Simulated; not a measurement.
# Run report: AlBH6O, geometry relaxation

System: AlBH6O.
Method: RKS PBE-D4/def2-SVP.

The input holds or restrains some coordinates. It belongs to a series of runs on one base structure; here: pulled along the bonds that form and break, towards end A. Figures and captions count atoms from 1; the log counts them from 0 in places.

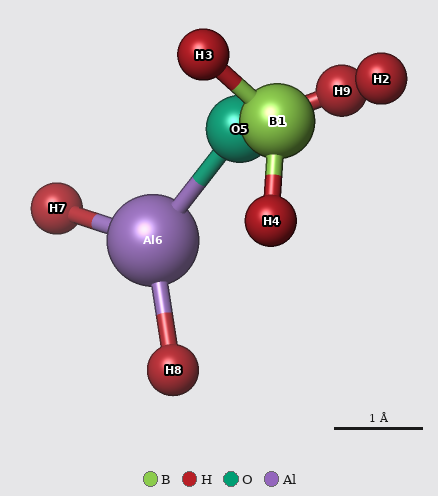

*The input geometry (ball-and-stick view, seen at a tilt; atoms are numbered from 1 in the order of the input). Sticks mark near contacts.*

The input:
```yaml
crystal:
  periodic: [false, false, false]
  atoms:
    - { symbol: B, position_ang: [0.0, 0.0, 0.0] }
    - { symbol: H, position_ang: [0.0, 0.0, 1.54] }
    - { symbol: H, position_ang: [1.0305, 0.0, -0.595] }
    - { symbol: H, position_ang: [-1.0305, 0.0, -0.595] }
    - { symbol: O, position_ang: [0.0715, -1.6212, 0.5392] }
    - { symbol: Al, position_ang: [-0.7444, -2.995, -0.2453] }
    - { symbol: H, position_ang: [0.0056, -4.3518, -0.419] }
    - { symbol: H, position_ang: [-2.2093, -2.8421, -0.7592] }
    - { symbol: H, position_ang: [0.0379, -0.8605, 1.537] }
basis:
  gaussian: { orbitals: def2-SVP }
hamiltonian:
  xc: pbe
  dispersion: d4
relax:
  f_tol: 0.15
  max_steps: 25
  restrain:
    - { distance: [0, 4], at: 2.61, k: 30.0 }
    - { distance: [8, 1], at: 1.86, k: 30.0 }
    - { distance: [0, 1], at: 1.19, k: 30.0 }
    - { distance: [8, 4], at: 1.01, k: 30.0 }
```

Launched with:
```bash
dft run input.yaml --threads 1 --pin off --max-ram 2048MiB --backend cpu --events-out ev --progress --plain --runs-dir out
```

What the program printed:
```
The last accepted step is kept in [file] (removed where the run ends without a failure and the disk answers)
Engine: dft, x86_64-unknown-linux-gnu
Functional definition: PBE
  parameter kappa = 0.804
  parameter beta = 0.06672455060314922
  exchange = pbe_x(kappa = kappa, mu = beta*pi^2/3)
  correlation = pbe_c(beta = beta)
838 factors; their error is unknown
mean field evaluation 1: about -9397.7140 eV, gradient 5.5e1 eV
mean field evaluation 2: about -9321.3654 eV, gradient 1.7e2 eV
mean field evaluation 4: about -9403.4233 eV, gradient 1.3e1 eV
mean field evaluation 8: about -9403.9465 eV, gradient 1.3e-1 eV
mean field -9403.94653771 eV, -345.5886610370 hartree, gradient 6.9e-5 eV, S^2 0.000000; 0 other end points of the search recorded, 0 dependent functions left out
the calculation of the forces begins
reference -9403.94657942 eV, -345.5886625699 hartree; 16, 16 occupied and 60, 60 virtual orbitals, 838 factors
relax step   1: F+E_penalty+E_count = -9404.07269452 eV  Δ(F+E_penalty+E_count) = +0.000e0 eV  max|allowed force component| = 4.289e0 eV/Å  E_restraint = 29.84850897 eV  max|allowed force component, restraints' pulls added| = 3.643e1 eV/Å  Δτ_max = 0.0000 Å  (24 SCF iters, accepted)
  distance B 0 - O 4 = 1.7100 Å
  distance H 8 - H 1 = 0.8613 Å
  distance B 0 - H 1 = 1.5400 Å
  distance H 8 - O 4 = 1.2551 Å
these checks for a lower state are left out or cut short: starts, cluster_reference, orbital_swaps, neighbouring_geometries, increment
838 factors; their error is unknown
mean field evaluation 16: about -9403.8069 eV, gradient 1.3e1 eV
mean field -9404.75128261 eV, -345.6182348667 hartree, gradient 7.0e-6 eV, S^2 0.000000; 0 other end points of the search recorded, 0 dependent functions left out
the calculation of the forces begins
reference -9404.75132462 eV, -345.6182364106 hartree; 16, 16 occupied and 60, 60 virtual orbitals, 838 factors
relax step   2: F+E_penalty+E_count = -9404.87933495 eV  Δ(F+E_penalty+E_count) = -8.066e-1 eV  max|allowed force component| = 2.878e0 eV/Å  E_restraint = 14.18769669 eV  max|allowed force component, restraints' pulls added| = 2.421e1 eV/Å  Δτ_max = 0.1949 Å  (32 SCF iters, accepted)
  distance B 0 - O 4 = 1.9437 Å
  distance H 8 - H 1 = 1.2110 Å
  distance B 0 - H 1 = 1.4356 Å
  distance H 8 - O 4 = 1.1529 Å
these checks for a lower state are left out or cut short: starts, cluster_reference, orbital_swaps, neighbouring_geometries, increment
838 factors; their error is unknown
mean field -9405.29128190 eV, -345.6380794746 hartree, gradient 2.2e-5 eV, S^2 0.000000; 0 other end points of the search recorded, 0 dependent functions left out
the calculation of the forces begins
reference -9405.29132401 eV, -345.6380810220 hartree; 16, 16 occupied and 60, 60 virtual orbitals, 838 factors
relax step   3: F+E_penalty+E_count = -9405.41365542 eV  Δ(F+E_penalty+E_count) = -5.343e-1 eV  max|allowed force component| = 2.526e0 eV/Å  E_restraint = 3.79612348 eV  max|allowed force component, restraints' pulls added| = 1.043e1 eV/Å  Δτ_max = 0.1948 Å  (31 SCF iters, accepted)
  distance B 0 - O 4 = 2.2252 Å
  distance H 8 - H 1 = 1.5558 Å
  distance B 0 - H 1 = 1.3018 Å
  distance H 8 - O 4 = 1.0138 Å
these checks for a lower state are left out or cut short: starts, cluster_reference, orbital_swaps, neighbouring_geometries, increment
838 factors; their error is unknown
mean field evaluation 32: about -9405.1885 eV, gradient 8.1e0 eV
mean field -9405.41524419 eV, -345.6426350046 hartree, gradient 1.3e-5 eV, S^2 0.000000; 0 other end points of the search recorded, 0 dependent functions left out
the calculation of the forces begins
reference -9405.41528665 eV, -345.6426365648 hartree; 16, 16 occupied and 60, 60 virtual orbitals, 838 factors
relax step   4: F+E_penalty+E_count = -9405.53437806 eV  Δ(F+E_penalty+E_count) = -1.207e-1 eV  max|allowed force component| = 2.092e0 eV/Å  E_restraint = 0.23020205 eV  max|allowed force component, restraints' pulls added| = 4.038e0 eV/Å  Δτ_max = 0.1943 Å  (31 SCF iters, accepted)
  distance B 0 - O 4 = 2.4999 Å
  distance H 8 - H 1 = 1.8321 Å
  distance B 0 - H 1 = 1.1993 Å
  distance H 8 - O 4 = 0.9613 Å
these checks for a lower state are left out or cut short: starts, cluster_reference, orbital_swaps, neighbouring_geometries, increment
838 factors; their error is unknown
mean field -9405.65373296 eV, -345.6513993051 hartree, gradient 9.3e-6 eV, S^2 0.000000; 0 other end points of the search recorded, 0 dependent functions left out
the calculation of the forces begins
reference -9405.65377530 eV, -345.6514008612 hartree; 16, 16 occupied and 60, 60 virtual orbitals, 838 factors
relax step   5: F+E_penalty+E_count = -9405.77461812 eV  Δ(F+E_penalty+E_count) = -2.402e-1 eV  max|allowed force component| = 1.054e0 eV/Å  E_restraint = 0.08903875 eV  max|allowed force component, restraints' pulls added| = 2.084e0 eV/Å  Δτ_max = 0.2000 Å  (25 SCF iters, accepted)
  distance B 0 - O 4 = 2.5430 Å
  distance H 8 - H 1 = 1.8538 Å
  distance B 0 - H 1 = 1.2031 Å
  distance H 8 - O 4 = 0.9749 Å
these checks for a lower state are left out or cut short: starts, cluster_reference, orbital_swaps, neighbouring_geometries, increment
838 factors; their error is unknown
mean field -9405.64306578 eV, -345.6510072935 hartree, gradient 1.5e-5 eV, S^2 0.000000; 0 other end points of the search recorded, 0 dependent functions left out
the calculation of the forces begins
reference -9405.64310785 eV, -345.6510088394 hartree; 16, 16 occupied and 60, 60 virtual orbitals, 838 factors
relax step   6: F+E_penalty+E_count = -9405.76435396 eV  Δ(F+E_penalty+E_count) = +1.026e-2 eV  max|allowed force component| = 7.748e-1 eV/Å  E_restraint = 0.02321579 eV  max|allowed force component, restraints' pulls added| = 8.488e-1 eV/Å  Δτ_max = 0.1930 Å  (26 SCF iters, accepted)
  distance B 0 - O 4 = 2.6196 Å
  distance H 8 - H 1 = 1.8882 Å
  distance B 0 - H 1 = 1.2076 Å
  distance H 8 - O 4 = 0.9913 Å
these checks for a lower state are left out or cut short: starts, cluster_reference, orbital_swaps, neighbouring_geometries, increment
838 factors; their error is unknown
mean field -9405.70560104 eV, -345.6533054221 hartree, gradient 4.1e-6 eV, S^2 0.000000; 0 other end points of the search recorded, 0 dependent functions left out
the calculation of the forces begins
reference -9405.70564325 eV, -345.6533069732 hartree; 16, 16 occupied and 60, 60 virtual orbitals, 838 factors
relax step   7: F+E_penalty+E_count = -9405.82629565 eV  Δ(F+E_penalty+E_count) = -6.194e-2 eV  max|allowed force component| = 1.423e0 eV/Å  E_restraint = 0.01290355 eV  max|allowed force component, restraints' pulls added| = 7.161e-1 eV/Å  Δτ_max = 0.2000 Å  (25 SCF iters, accepted)
  distance B 0 - O 4 = 2.5903 Å
  distance H 8 - H 1 = 1.8764 Å
  distance B 0 - H 1 = 1.2022 Å
  distance H 8 - O 4 = 1.0027 Å
these checks for a lower state are left out or cut short: starts, cluster_reference, orbital_swaps, neighbouring_geometries, increment
838 factors; their error is unknown
mean field evaluation 64: about -9405.7273 eV, gradient 5.8e-5 eV
mean field -9405.72729753 eV, -345.6541027534 hartree, gradient 1.7e-5 eV, S^2 0.000000; 0 other end points of the search recorded, 0 dependent functions left out
the calculation of the forces begins
reference -9405.72734003 eV, -345.6541043150 hartree; 16, 16 occupied and 60, 60 virtual orbitals, 838 factors
relax step   8: F+E_penalty+E_count = -9405.84634690 eV  Δ(F+E_penalty+E_count) = -2.005e-2 eV  max|allowed force component| = 8.719e-1 eV/Å  E_restraint = 0.01474824 eV  max|allowed force component, restraints' pulls added| = 1.459e-1 eV/Å  Δτ_max = 0.1998 Å  (25 SCF iters, accepted)
```

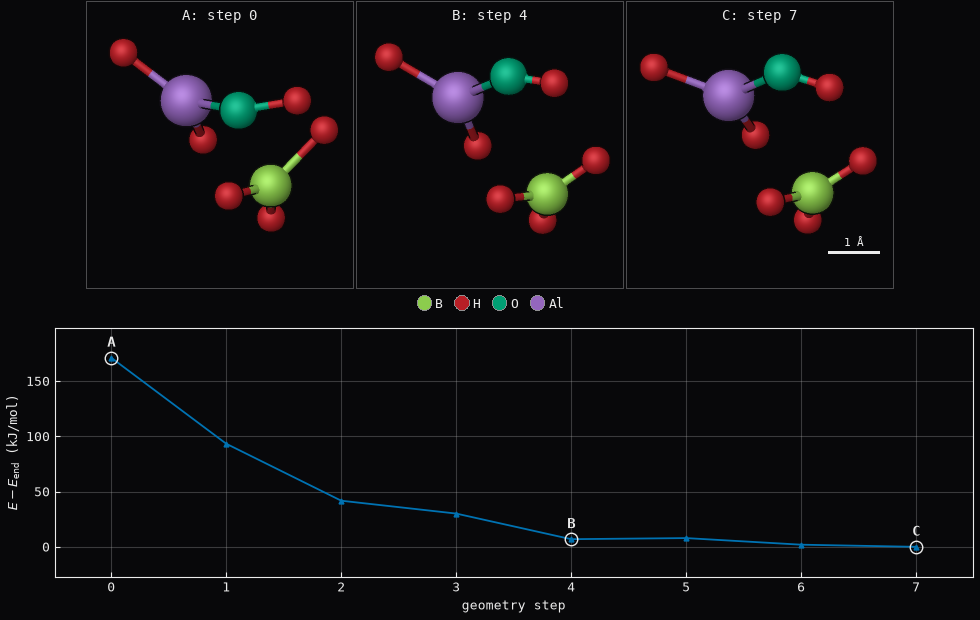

*Frames of the restrained relaxation (ball-and-stick view, seen at a tilt) above the curves, on which the letters mark them (the first geometry is step 0 here and step 1 in the log).*

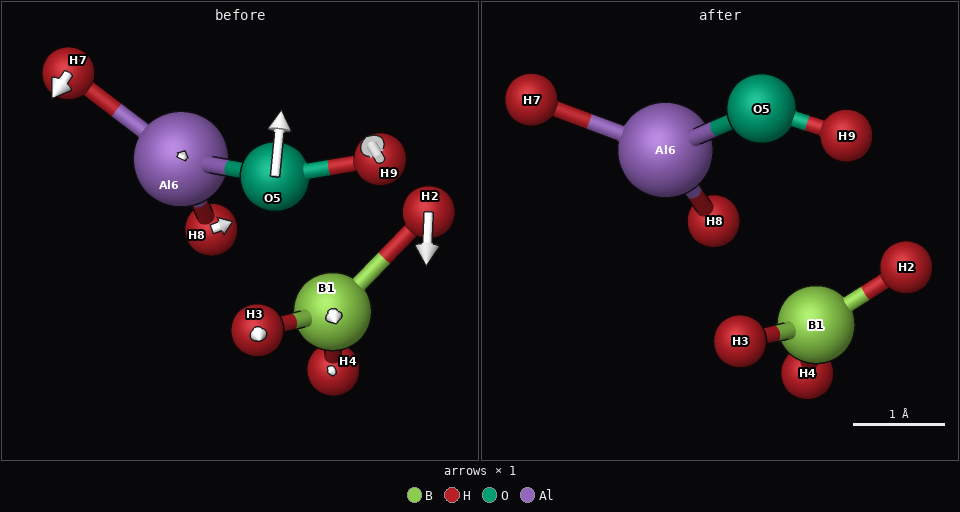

*Before (left) and after (right) the restrained relaxation, at one scale (ball-and-stick view, seen at a tilt). The white arrows give the displacements, at true length.*

Over 7 geometry steps the energy falls by 171.1 kJ/mol. Largest force component: 4.3 eV/Å at the start, 0.87 eV/Å at the end. The largest move after the best rigid fit is that of O5, 0.77 Å. By element the largest moves are O 0.77 Å, H 0.63 Å, B 0.20 Å, Al 0.11 Å. Distances before and after: B1–H2 1.540 → 1.202 Å, O5–H9 1.255 → 0.988 Å, Al6–H8 1.560 → 1.600 Å, O5–Al6 1.780 → 1.741 Å. New bonds form: B1–H2 (1.54 → 1.20 Å). Among the angles that change: Al6–O5–H9 143.7° → 125.6°, O5–Al6–H7 120.0° → 112.6°, H7–Al6–H8 120.0° → 125.2°. (Atoms are counted from 1 in the order of the input.)

```
  distance B 0 - O 4 = 2.5927 Å
  distance H 8 - H 1 = 1.8662 Å
  distance B 0 - H 1 = 1.2023 Å
  distance H 8 - O 4 = 0.9878 Å
838 factors; their error is unknown
mean field -9405.72729753 eV, -345.6541027534 hartree, gradient 1.6e-5 eV, S^2 0.000000; 1 other end points of the search recorded, 0 dependent functions left out
the calculation of the forces begins
reference -9405.72734003 eV, -345.6541043150 hartree; 16, 16 occupied and 60, 60 virtual orbitals, 838 factors
Total energy: -9405.84638939 eV, -345.6584792985 hartree
Atom 0 at     0.059453     0.180860    -0.053645 Å, force     0.027777    -0.516502    -0.168454 eV/Å
Atom 1 at     0.024340     0.456682     1.116110 Å, force    -0.005097     0.263865     0.310669 eV/Å
Atom 2 at     1.113121     0.183858    -0.652277 Å, force     0.015020     0.001785     0.026946 eV/Å
Atom 3 at    -0.990586     0.006494    -0.644243 Å, force    -0.003460    -0.032805    -0.024016 eV/Å
Atom 4 at     0.091574    -2.145362     1.090778 Å, force    -0.166814     0.871876    -0.037294 eV/Å
Atom 5 at    -0.746534    -3.041662    -0.144142 Å, force    -0.078586    -0.060725     0.007212 eV/Å
Atom 6 at     0.140189    -4.208599    -0.758462 Å, force     0.010862     0.020607    -0.029337 eV/Å
Atom 7 at    -2.281412    -2.764557    -0.498862 Å, force     0.060669     0.035725     0.033241 eV/Å
Atom 8 at    -0.248846    -1.338314     1.547443 Å, force     0.139629    -0.583826    -0.118967 eV/Å
Dipole moment:    -0.189587     0.042131     0.063623 e Å
```

Trajectory as extended XYZ (Å, eV, eV/Å), 8 frames, from step=1 to step=8:
```
9
Properties=species:S:1:pos:R:3:forces:R:3 step=1 energy=-9404.07270
B     0.0000    0.0000    0.0000    0.1575  -3.5883   1.9416
H     0.0000    0.0000    1.5400   -0.1251   4.2891  -0.4681
H     1.0305    0.0000   -0.5950    0.7539   1.3114   0.1469
H    -1.0305    0.0000   -0.5950   -0.8403   1.1765   0.1498
O     0.0715   -1.6212    0.5392   -0.3923  -1.6931  -0.5272
Al   -0.7444   -2.9950   -0.2453    0.4872   0.7140   0.5442
H     0.0056   -4.3518   -0.4190    0.3426  -0.3780   0.0585
H    -2.2093   -2.8421   -0.7592   -0.4704   0.2078  -0.1737
H     0.0379   -0.8605    1.5370    0.0869  -2.0395  -1.6719
9
Properties=species:S:1:pos:R:3:forces:R:3 step=2 energy=-9404.87933
B    -0.0031    0.1034    0.0332    0.2206  -2.5090   1.9924
H    -0.0072    0.1804    1.4668   -0.0372   1.5429  -1.8537
H     1.0330    0.0158   -0.5893    0.2525   0.9333   0.2616
H    -1.0350    0.0144   -0.5898   -0.4064   0.8021   0.2217
O     0.0840   -1.7517    0.6068    0.0365   1.4216   2.1814
Al   -0.7497   -3.0077   -0.2492   -0.0098   0.0428   0.3282
H     0.0088   -4.3568   -0.4188    0.3563  -0.3849  -0.0760
H    -2.2143   -2.8396   -0.7610   -0.4194   0.2305  -0.1775
H     0.0447   -1.0289    1.5041    0.0070  -2.0793  -2.8780
9
Properties=species:S:1:pos:R:3:forces:R:3 step=3 energy=-9405.41366
B    -0.0082    0.2573    0.0615    0.2682  -2.5255   0.5936
H    -0.0131    0.3283    1.3614   -0.0350   1.0341  -1.4523
H     1.0299    0.0243   -0.5838   -0.2471   0.9939   0.4647
H    -1.0351    0.0212   -0.5858    0.0290   0.8604   0.3727
O     0.0959   -1.8715    0.7011    0.2241   1.2545   1.5268
Al   -0.7532   -3.0118   -0.2454   -0.1622  -0.2828   0.1551
H     0.0131   -4.3606   -0.4212    0.3060  -0.3212  -0.1702
H    -2.2187   -2.8359   -0.7632   -0.3598   0.2565  -0.1522
H     0.0506   -1.2219    1.4781   -0.0233  -1.2698  -1.3381
9
Properties=species:S:1:pos:R:3:forces:R:3 step=4 energy=-9405.53438
B    -0.0068    0.3437    0.0258   -0.1358  -2.0922   0.1626
H    -0.0148    0.4450    1.2208   -0.0256   0.8256   0.3501
H     0.9915    0.0843   -0.5591    0.7929   0.6237  -0.3304
H    -1.0122    0.0727   -0.5675   -0.6012   0.5797  -0.1983
O     0.1185   -2.0234    0.8202    0.1682   0.0932  -0.1029
Al   -0.7626   -3.0354   -0.2393   -0.0334  -0.2706   0.2444
H     0.0253   -4.3764   -0.4430    0.1799  -0.2526  -0.2569
H    -2.2309   -2.8190   -0.7702   -0.1989   0.2505  -0.0843
H     0.0533   -1.3621    1.5149   -0.1461   0.2427   0.2155
9
Properties=species:S:1:pos:R:3:forces:R:3 step=5 energy=-9405.77462
B    -0.0389    0.2135   -0.0103    0.0720  -1.0543   0.0374
H    -0.0316    0.4680    1.1655   -0.0116   0.4160   0.2562
H     0.9799    0.0527   -0.6176    0.4132   0.2755  -0.1427
H    -1.0735    0.0411   -0.5979   -0.3715   0.1580  -0.0726
O     0.1335   -2.1149    0.9974    0.1134   0.5969   0.1445
Al   -0.7300   -3.0079   -0.1863   -0.0904  -0.2451  -0.0656
H     0.0434   -4.3357   -0.5602    0.0855  -0.0787  -0.1040
H    -2.1631   -2.6496   -0.7667   -0.0865   0.1395   0.0381
H     0.0416   -1.3377    1.5788   -0.1241  -0.2079  -0.0912
9
Properties=species:S:1:pos:R:3:forces:R:3 step=6 energy=-9405.76435
B    -0.0419    0.1277   -0.0440   -0.0260  -0.4242  -0.5817
H    -0.0197    0.4869    1.1087   -0.0056   0.1491   0.2123
H     1.0088    0.0434   -0.6808   -0.3213   0.0105   0.2360
H    -1.1324   -0.0110   -0.6224    0.4873  -0.0189   0.3207
O     0.1093   -2.1859    1.1753   -0.2664   0.7558  -0.4471
Al   -0.7034   -2.9850   -0.1710    0.1863   0.1575   0.4511
H     0.0817   -4.2792   -0.6851    0.0019   0.1308   0.0471
H    -2.1367   -2.5451   -0.7268    0.0528   0.0142   0.0882
H    -0.0045   -1.3224    1.6487   -0.1090  -0.7748  -0.3266
9
Properties=species:S:1:pos:R:3:forces:R:3 step=7 energy=-9405.82630
B     0.0114    0.1637   -0.0557    0.2003  -0.6460  -0.1168
H     0.0337    0.4571    1.1099    0.0050   0.3079   0.3147
H     1.0500    0.1175   -0.6872   -0.0836   0.0627   0.0362
H    -1.0616   -0.0212   -0.5905   -0.0507   0.0174  -0.0780
O     0.1102   -2.1552    1.0942   -0.2801   1.4225   0.4760
Al   -0.7228   -3.0193   -0.1575    0.0026  -0.1124  -0.0672
H     0.1320   -4.2520   -0.6971   -0.0467   0.0578  -0.0233
H    -2.1958   -2.6199   -0.6069   -0.0524  -0.0175   0.0040
H    -0.1958   -1.3413    1.5936    0.3056  -1.0923  -0.5455
9
Properties=species:S:1:pos:R:3:forces:R:3 step=8 energy=-9405.84635
B     0.0595    0.1809   -0.0536    0.0278  -0.5165  -0.1685
H     0.0243    0.4567    1.1161   -0.0051   0.2639   0.3107
H     1.1131    0.1839   -0.6523    0.0150   0.0018   0.0269
H    -0.9906    0.0065   -0.6442   -0.0035  -0.0328  -0.0240
O     0.0916   -2.1454    1.0908   -0.1668   0.8719  -0.0373
Al   -0.7465   -3.0417   -0.1441   -0.0786  -0.0607   0.0072
H     0.1402   -4.2086   -0.7585    0.0109   0.0206  -0.0293
H    -2.2814   -2.7646   -0.4989    0.0607   0.0357   0.0332
H    -0.2488   -1.3383    1.5474    0.1396  -0.5838  -0.1190
```

Summary:

```csv
quantity,value
outcome,converged under the restraints of the input
total energy,−9405.8464 eV
mean-field energy,−9405.7273 eV
"largest force (length of the vector) at the end, held atoms and coordinates included",0.888 eV/Å
hardware,"1 thread of Intel Xeon @ 2.50GHz (Skylake/Cascade Lake), 32 GiB of memory available, shared host"
wall time,27 s
peak memory,0.15 GiB
```
